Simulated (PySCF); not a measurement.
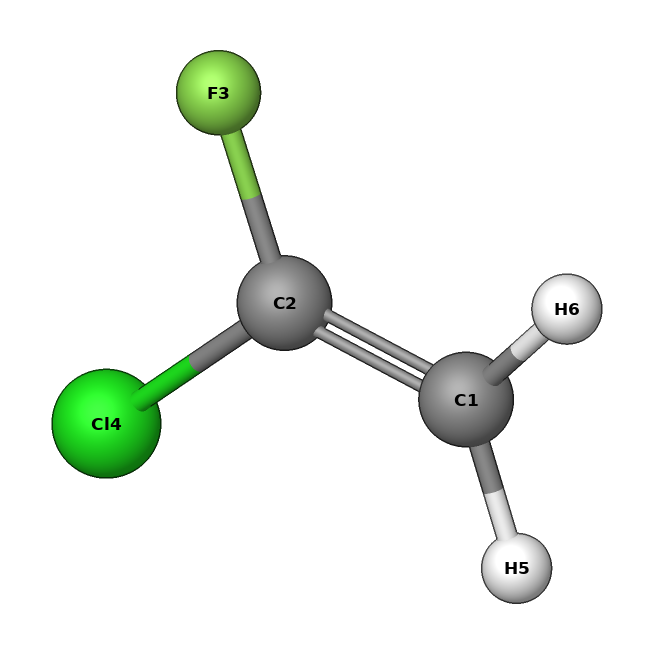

The geometry was computed by an optimisation with GFN2-xTB. No frequency run is at hand to confirm it as a minimum. Properties computed with B3LYP/pcJ-1 indirect spin-spin coupling, non-relativistic, gas phase (PySCF 2.14.0). Isotopes: 13C, 19F, 1H.

Give the spin–spin coupling constants of these pairs, with the number of bonds between them: C1/C2, C1/H6, C2/F3, C1/F3, C2/H5, H5/H6, F3/H6.

```csv
pair,bonds apart,J (Hz)
"C1, C2",1,117.2
"C1, H6",1,172.5
"C2, F3",1,−396.1
"C1, F3",2,24.0
"C2, H5",2,3.7
"H5, H6",2,−5.4
"F3, H6",3,6.8
```

Density functionals are unreliable for couplings to fluorine, so those rows may be far off.

Run time: the B3LYP/pcJ-1 indirect spin-spin coupling run behind this (6 atoms in its input) needed 5.5 s (wall time) on one thread (processor not recorded).
